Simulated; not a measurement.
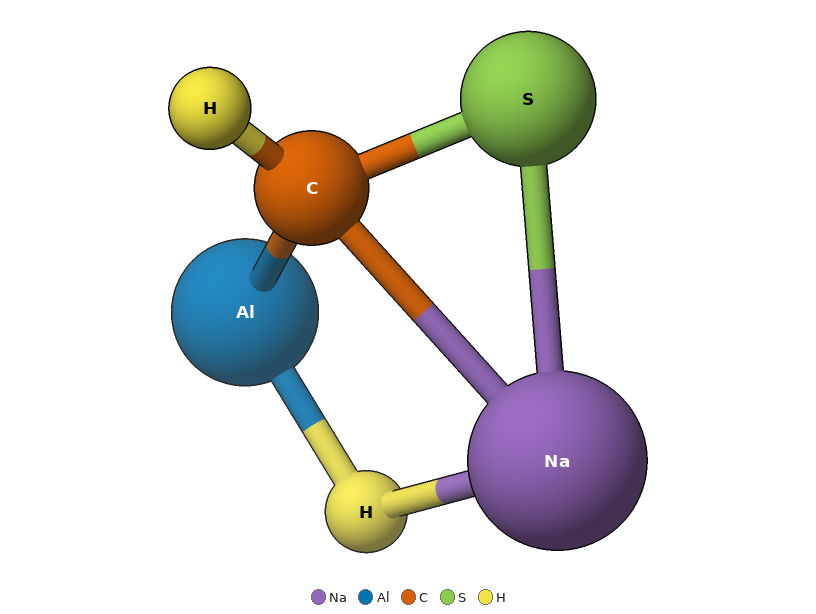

The geometry was computed by an optimisation with PBE0-D4/def2-TZVP. No frequency run is at hand to confirm it as a minimum. Method: RKS PBE0-D4/def2-TZVPP.

### Give the HOMO–LUMO gap at this level.

2.46 eV.

### Estimate the HOMO energy (Kohn–Sham orbital).

−4.65 eV.

Run time: the PBE0-D4/def2-TZVPP run behind this (6 atoms in its input) needed 3.7 s on 2 threads of Arm Neoverse V2. The host was shared, and the program was a development build.
